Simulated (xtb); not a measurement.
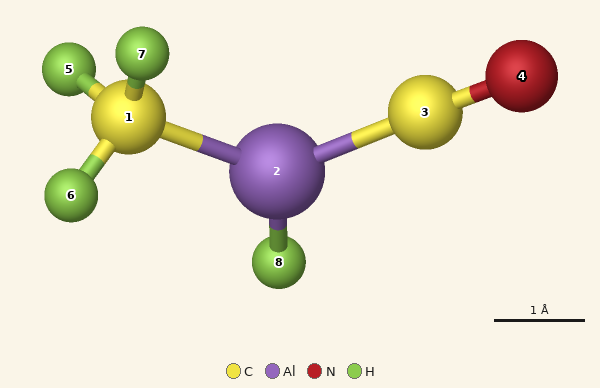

Figure 1. The structure as given in the input (ball-and-stick view, seen at a tilt; atoms are numbered from 1 in the order of the input). Sticks mark near contacts. Bond lengths as drawn: Al–C 1.91 to 1.93 Å, Al–H 1.56 Å, C–H 1.12 to 1.16 Å and C–N 1.26 Å.

## C$_{2}$H$_{4}$AlN: geometry relaxation (part 1 of 3)

C$_{2}$H$_{4}$AlN, SMILES [CH3][AlH][C]#N, computed with GFN2-xTB (xtb 6.7.1).

The geometry: force field.

**Log**
```
* xtb version 6.7.1
   ID    Z sym.   atoms
    1    6 C      1, 3
    2   13 Al     2
    3    7 N      4
    4    1 H      5-8

           -------------------------------------------------
          |                Calculation Setup                |
           -------------------------------------------------

          program call               : xtb struc.xyz --opt --json
          coordinate file            : struc.xyz
          omp threads                :                     1

           -------------------------------------------------
          |                 G F N 2 - x T B                 |
           -------------------------------------------------

      * Hamiltonian:
        H0-scaling (s, p, d)           1.850000    2.230000    2.230000
        zeta-weighting                 0.500000
      * Dispersion:
        s8                             2.700000
        a1                             0.520000
        a2                             5.000000
        s9                             5.000000
      * Repulsion:
        kExp                           1.500000    1.000000
        rExp                           1.000000
      * Coulomb:
        alpha                          2.000000
        third order                    shell-resolved
        anisotropic                    true
        a3                             3.000000
        a5                             4.000000
        cn-shift                       1.200000
        cn-exp                         4.000000
        max-rad                        5.000000

          ...................................................
          :                      SETUP                      :
          :.................................................:
          :  # basis functions                  26          :
          :  # atomic orbitals                  25          :
          :  # shells                           13          :
          :  # electrons                        20          :
          :  max. iterations                   250          :
          :  Hamiltonian                  GFN2-xTB          :
          :  restarted?                      false          :
          :  GBSA solvation                  false          :
          :  PC potential                    false          :
          :  electronic temp.          300.0000000     K    :
          :  accuracy                    1.0000000          :
          :  -> integral cutoff          0.2500000E+02      :
          :  -> integral neglect         0.1000000E-07      :
          :  -> SCF convergence          0.1000000E-05 Eh   :
          :  -> wf. convergence          0.1000000E-03 e    :
          :  Broyden damping             0.4000000          :
          :  net charge                          0          :
          :  unpaired electrons                  0          :
          ...................................................

 iter      E             dE          RMSdq      gap      omega  full diag
   1    -10.2147986 -0.102148E+02  0.220E+01    3.22       0.0  T
   2    -10.1401118  0.746868E-01  0.118E+01    3.76       1.0  T
   3     -9.5842734  0.555838E+00  0.123E+01    2.76       1.0  T
   4    -10.3257142 -0.741441E+00  0.250E+00    3.34       1.0  T
   5    -10.3292900 -0.357582E-02  0.777E-01    3.17       1.0  T
   6    -10.3294766 -0.186641E-03  0.334E-01    3.26       1.0  T
   7    -10.3295596 -0.829836E-04  0.220E-01    3.27       1.0  T
   8    -10.3296341 -0.745070E-04  0.463E-02    3.28       1.0  T
   9    -10.3296325  0.160990E-05  0.394E-02    3.28       1.0  T
  10    -10.3296383 -0.577390E-05  0.120E-02    3.28       2.9  T
  11    -10.3296387 -0.393698E-06  0.476E-03    3.28       7.4  T
  12    -10.3296387 -0.322908E-07  0.123E-03    3.28      28.8  T
  13    -10.3296387 -0.642762E-08  0.511E-04    3.28      69.2  T
  14    -10.3296387 -0.127765E-08  0.978E-05    3.28     361.6  T

   *** convergence criteria satisfied after 14 iterations ***

         #    Occupation            Energy/Eh            Energy/eV
      -------------------------------------------------------------
         1        2.0000           -0.6229006             -16.9500
       ...           ...                  ...                  ...
         4        2.0000           -0.4809217             -13.0865
         5        2.0000           -0.4771513             -12.9839
         6        2.0000           -0.4691119             -12.7652
         7        2.0000           -0.4618679             -12.5681
         8        2.0000           -0.4613996             -12.5553
         9        2.0000           -0.4126229             -11.2280
        10        2.0000           -0.4038303             -10.9888 (HOMO)
        11                         -0.2832483              -7.7076 (LUMO)
        12                         -0.2815147              -7.6604
        13                         -0.2300339              -6.2595
        14                         -0.1920768              -5.2267
        15                         -0.1495040              -4.0682
       ...                                ...                  ...
        25                          0.9601109              26.1259
      -------------------------------------------------------------
                  HL-Gap            0.1205820 Eh            3.2812 eV
             Fermi-level           -0.3435393 Eh           -9.3482 eV

 SCC (total)                   0 d,  0 h,  0 min,  0.004 sec
 SCC setup                      ...        0 min,  0.000 sec (  1.527%)
 Dispersion                     ...        0 min,  0.000 sec (  0.777%)
 classical contributions        ...        0 min,  0.000 sec (  0.165%)
 integral evaluation            ...        0 min,  0.000 sec ( 12.444%)
 iterations                     ...        0 min,  0.002 sec ( 62.149%)
 molecular gradient             ...        0 min,  0.001 sec ( 21.174%)
 printout                       ...        0 min,  0.000 sec (  1.469%)

         :::::::::::::::::::::::::::::::::::::::::::::::::::::
         ::                     SUMMARY                     ::
         :::::::::::::::::::::::::::::::::::::::::::::::::::::
         :: total energy             -10.213053200646 Eh    ::
         :: gradient norm              0.256843674935 Eh/a0 ::
         :: HOMO-LUMO gap              3.281203442316 eV    ::
         ::.................................................::
         :: SCC energy               -10.329636134400 Eh    ::
         :: -> isotropic ES            0.030756154991 Eh    ::
         :: -> anisotropic ES          0.004729709453 Eh    ::
         :: -> anisotropic XC          0.011136093513 Eh    ::
         :: -> dispersion             -0.003222962927 Eh    ::
         :: repulsion energy           0.116582933753 Eh    ::
         :: add. restraining           0.000000000000 Eh    ::
         :: total charge               0.000000000000 e     ::
         :::::::::::::::::::::::::::::::::::::::::::::::::::::

      -----------------------------------------------------------
     |                   =====================                   |
     |                        A N C O P T                        |
     |                   =====================                   |
     |               Approximate Normal Coordinate               |
     |                Rational Function Optimizer                |
      -----------------------------------------------------------

          ...................................................
          :                      SETUP                      :
          :.................................................:
          :   optimization level            normal          :
          :   max. optcycles                   200          :
          :   ANC micro-cycles                  20          :
          :   degrees of freedom                18          :
          :.................................................:
          :   RF solver                   davidson          :
          :   write xtbopt.log                true          :
          :   linear?                        false          :
          :   energy convergence         0.5000000E-05 Eh   :
          :   grad. convergence          0.1000000E-02 Eh/α :
          :   maximum RF displ.          1.0000000          :
          :   Hlow (freq-cutoff)         0.1000000E-01      :
          :   Hmax (freq-cutoff)         5.0000000          :
          :   S6 in model hess.         20.0000000          :
          ...................................................

generating ANC from exact Hessian ...
Using Lindh-Hessian (1995)
 Shifting diagonal of input Hessian by    1.0174263531170938E-002
 Lowest  eigenvalues of input Hessian
    0.010000    0.000000    0.000000    0.000000    0.000000    0.000000
    0.000000    0.011810    0.012411    0.017558    0.022531    0.037357
    0.038652    0.067216    0.076604    0.083418    0.142161    0.176942
 Highest eigenvalues
    0.386622    0.468154    0.788375    0.845429    0.933497    1.841007

........................................................................
.............................. CYCLE    1 ..............................
........................................................................

 iter      E             dE          RMSdq      gap      omega  full diag
   1    -10.3296387 -0.103296E+02  0.304E-05    3.28       0.0  T
   2    -10.3296387  0.799361E-12  0.266E-05    3.28    1330.0  T
   3    -10.3296387 -0.278888E-11  0.115E-05    3.28    3081.4  T
     SCC iter.                  ...        0 min,  0.001 sec
     gradient                   ...        0 min,  0.001 sec
 * total energy  :   -10.2130532 Eh     change       -0.1024247E-10 Eh
   gradient norm :     0.2568438 Eh/α   predicted     0.0000000E+00 (-100.00%)
   displ. norm   :     0.2132280 α      lambda       -0.4007437E-01
   maximum displ.:     0.1323521 α      in ANC's #18, #5, #12, ...

........................................................................
.............................. CYCLE    2 ..............................
........................................................................

 iter      E             dE          RMSdq      gap      omega  full diag
   1    -10.4071160 -0.104071E+02  0.982E-01    3.88       0.0  T
   2    -10.4072321 -0.116060E-03  0.885E-01    3.84       1.0  T
   3    -10.4073798 -0.147683E-03  0.435E-01    3.87       1.0  T
   4    -10.4072773  0.102476E-03  0.220E-01    3.86       1.0  T
   5    -10.4074248 -0.147503E-03  0.996E-02    3.87       1.0  T
   6    -10.4074308 -0.602429E-05  0.375E-02    3.87       1.0  T
   7    -10.4074321 -0.127945E-05  0.513E-03    3.87       6.9  T
   8    -10.4074321 -0.131492E-07  0.284E-03    3.87      12.4  T
   9    -10.4074321 -0.274888E-08  0.715E-04    3.87      49.5  T
  10    -10.4074321 -0.263695E-09  0.167E-04    3.87     211.7  T
     SCC iter.                  ...        0 min,  0.001 sec
     gradient                   ...        0 min,  0.001 sec
 * total energy  :   -10.2361843 Eh     change       -0.2313108E-01 Eh
   gradient norm :     0.0242285 Eh/α   predicted    -0.2094819E-01 (  -9.44%)
   displ. norm   :     0.1840100 α      lambda       -0.1795687E-02
   maximum displ.:     0.1742121 α      in ANC's #5, #13, #15, ...

........................................................................
.............................. CYCLE    3 ..............................
........................................................................

 iter      E             dE          RMSdq      gap      omega  full diag
   1    -10.4090717 -0.104091E+02  0.134E+00    3.88       0.0  T
   2    -10.4091789 -0.107262E-03  0.120E+00    3.89       1.0  T
   3    -10.4090965  0.824671E-04  0.390E-01    3.90       1.0  T
   4    -10.4091434 -0.469617E-04  0.251E-01    3.89       1.0  T
   5    -10.4092549 -0.111474E-03  0.105E-01    3.90       1.0  T
   6    -10.4092601 -0.520186E-05  0.160E-02    3.90       2.2  T
   7    -10.4092605 -0.417663E-06  0.108E-02    3.90       3.3  T
   8    -10.4092606 -0.340658E-07  0.201E-03    3.90      17.6  T
   9    -10.4092606 -0.495604E-09  0.468E-04    3.90      75.5  T
  10    -10.4092606 -0.553673E-10  0.836E-05    3.90     422.9  T
     SCC iter.                  ...        0 min,  0.001 sec
     gradient                   ...        0 min,  0.001 sec
 * total energy  :   -10.2371884 Eh     change       -0.1004158E-02 Eh
   gradient norm :     0.0085710 Eh/α   predicted    -0.9282446E-03 (  -7.56%)
   displ. norm   :     0.1927748 α      lambda       -0.5348386E-03
   maximum displ.:     0.1757841 α      in ANC's #1, #4, #5, ...

........................................................................
.............................. CYCLE    4 ..............................
........................................................................
```

Cost: the xtb run behind this (8 atoms in its input) took 0.05 s (wall time) on one thread of Arm Neoverse V1. The command was `xtb struc.xyz --opt --json > run.log`. The host was shared with other jobs.
